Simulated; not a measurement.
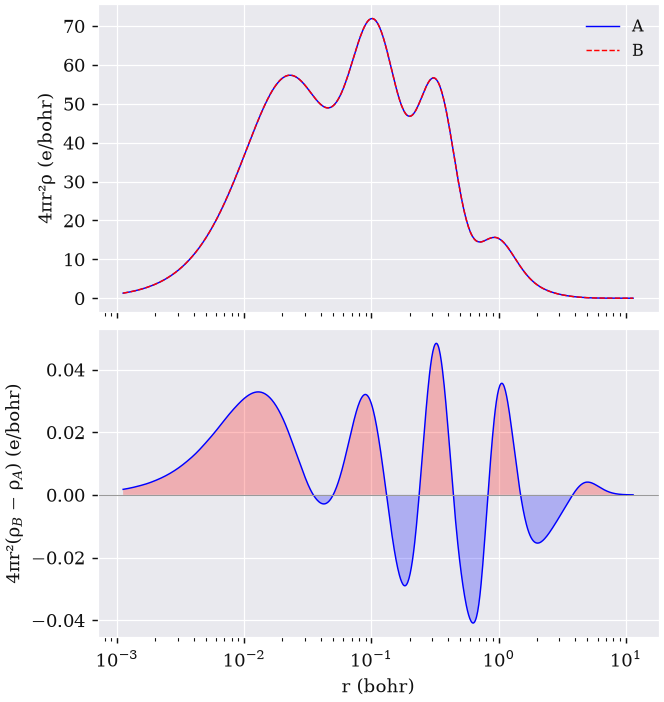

Atomic rhodium (Rh) in [Kr] 4d8 5s1 (high spin) was computed by two methods: PBE; PBEsol. Both runs are scalar-relativistic, spin-polarised and spherical. Computed with the in-house radial solver.

The plot shows both radial densities and the radial density of run B less that of run A; on the logarithmic r axis, areas aren't charges.

A is PBEsol and B is PBE.

How do the two densities differ?

Answer. B holds 0.033 electrons more than A where the difference is positive (most at r = 0.32 bohr) and as many fewer where it is negative (most at r = 0.63 bohr), out of 45 electrons.

Cost: two timed runs behind this took 0.28 s of wall time each, on one thread (processor not recorded).
